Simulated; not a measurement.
```yaml
crystal:
  periodic: [false, false, false]
  atoms:
    - {symbol: O, position_ang: [-0.641800, -1.361100, -0.054700]}
    - {symbol: Ga, position_ang: [-0.095300, 0.350500, -0.300300]}
    - {symbol: O, position_ang: [1.123100, 0.924300, 0.683500]}
    - {symbol: H, position_ang: [-1.337700, -1.798200, -0.450200]}
    - {symbol: H, position_ang: [-0.545500, 1.356200, -1.274400]}
    - {symbol: H, position_ang: [1.642400, 0.530000, 1.390700]}
basis:
  gaussian: {orbitals: def2-TZVPP}
hamiltonian: {xc: r2scan, dispersion: d4}
output: {forces: true}
```

Geometry: atoms displaced at random (about 0.07 Å) from a stationary point of GFN2-xTB.

Describe the molecule in this file.

Formula GaH₃O₂. SMILES: `[OH][GaH][OH]`. All atoms lie on one plane. Coordination: 2 O bent; 1 Ga trigonal planar.

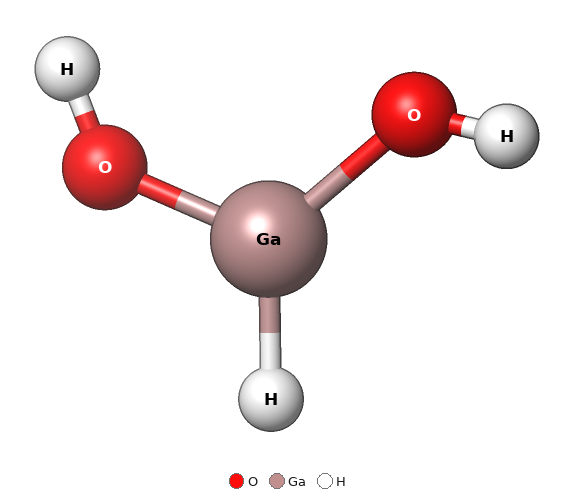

(Drawn from a calculation with the program.)

Cost: the r2SCAN-D4/def2-TZVPP run behind this (6 atoms in its input) took 1.7 s of wall time on 4 threads (processor not recorded). The program was a development build.
